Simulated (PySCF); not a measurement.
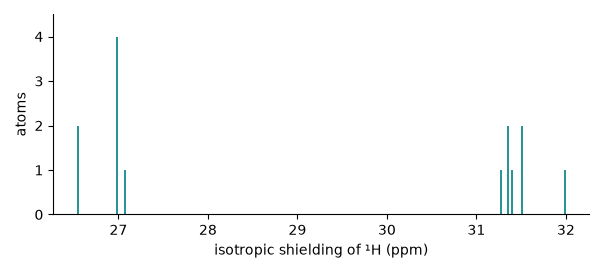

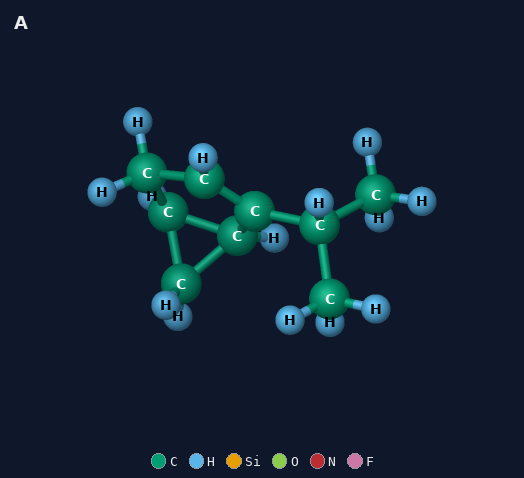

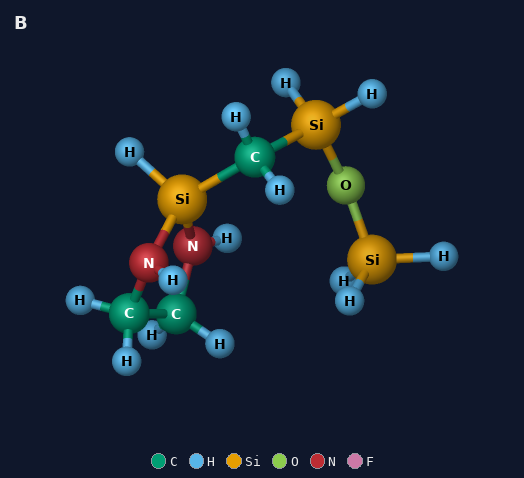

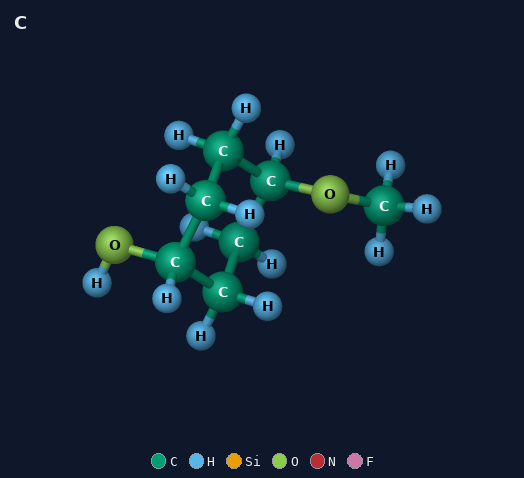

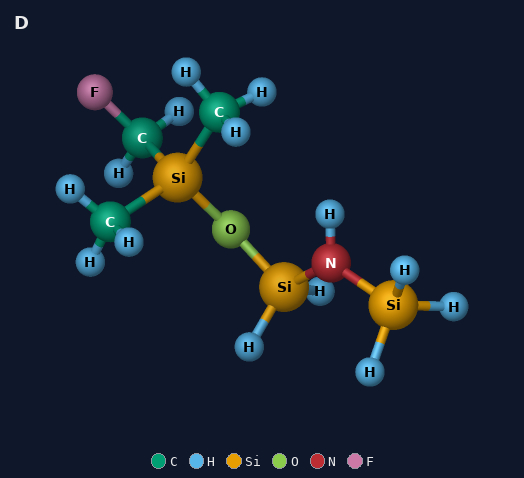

The sticks are computed shieldings of one of the molecules, for one fixed geometry (GFN2-xTB) with near-equal lines merged to their mean. Low shielding means a high chemical shift. Method: GIAO PBE0/pcSseg-1 NMR shielding, non-relativistic, gas phase (PySCF 2.14.0).

**Which molecule gives this pattern?**

D, `C[Si](C)(CF)O[SiH2]N[SiH3]`. Its 14 H atoms give lines at 26.54 (2 atoms), 26.99 (4 atoms), 27.07, 31.28, 31.35 (2 atoms), 31.40, 31.51 (2 atoms), 31.99 ppm.

The geometry is semi-empirical. Around Si such bond lengths and angles can be off by a tenth of an ångström or more and by several degrees, and values that hang on the shape move with them.

Cost: 4 timed runs behind this (PBE0/pcSseg-1 NMR shielding; inputs of 23 atoms) needed 46 to 64 s of wall time each, on one thread (processor not recorded).
